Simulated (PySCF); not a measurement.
| atom | x (Å) | y (Å) | z (Å) |
| --- | --- | --- | --- |
| O | 3.2023 | 0.2881 | -0.0970 |
| Si | 2.1098 | -0.8908 | -0.3346 |
| C | 0.3440 | -0.2488 | -0.1019 |
| C | 0.0558 | 1.1135 | -0.1069 |
| C | -1.2383 | 1.5812 | 0.0404 |
| C | -2.2867 | 0.6913 | 0.1956 |
| C | -1.9990 | -0.6615 | 0.1988 |
| F | -3.0131 | -1.5444 | 0.3525 |
| C | -0.7126 | -1.1396 | 0.0536 |
| H | 3.2644 | 0.7728 | 0.7219 |
| H | 2.3686 | -1.2482 | -1.7220 |
| H | 2.3139 | -1.9919 | 0.6111 |
| H | 0.8623 | 1.8214 | -0.2340 |
| H | -1.4356 | 2.6432 | 0.0355 |
| H | -3.3051 | 1.0270 | 0.3120 |
| H | -0.5384 | -2.2044 | 0.0635 |

Geometry: GFN2-xTB.

Method: PySCF 2.14.0, PBE0/pcSseg-1, SCF density, gas phase, non-relativistic.

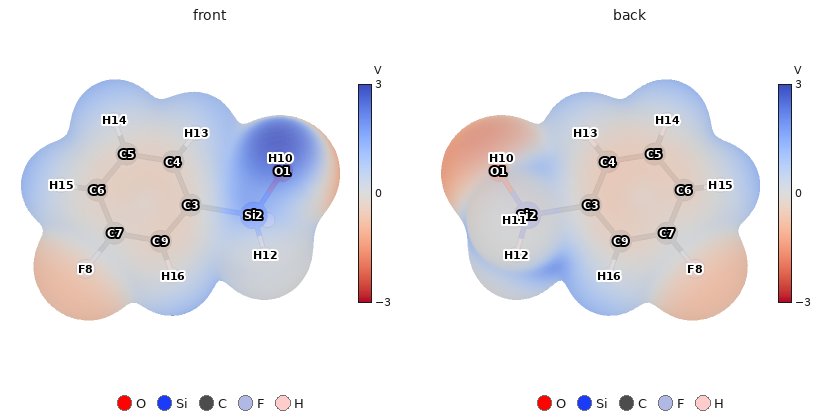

C$_{6}$H$_{7}$FOSi (SMILES O[SiH2]c1cccc(F)c1). The electrostatic potential painted on the density surface at 0.002 e/bohr³, seen from the front and from behind; the colour scale runs from red (negative) to blue (positive).

**Describe the electrostatic potential map.**

The most negative region (about −1.3 V) lies over O1, the most positive (about +2.6 V) over H10. O1 is a likely acceptor of a hydrogen bond.

The PBE0/pcSseg-1 NMR shielding run behind this (16 atoms in its input) took 37 s of wall time on one thread of Arm Neoverse V1, with a peak memory of 0.86 GiB. The host was shared with other jobs, which can slow a run.
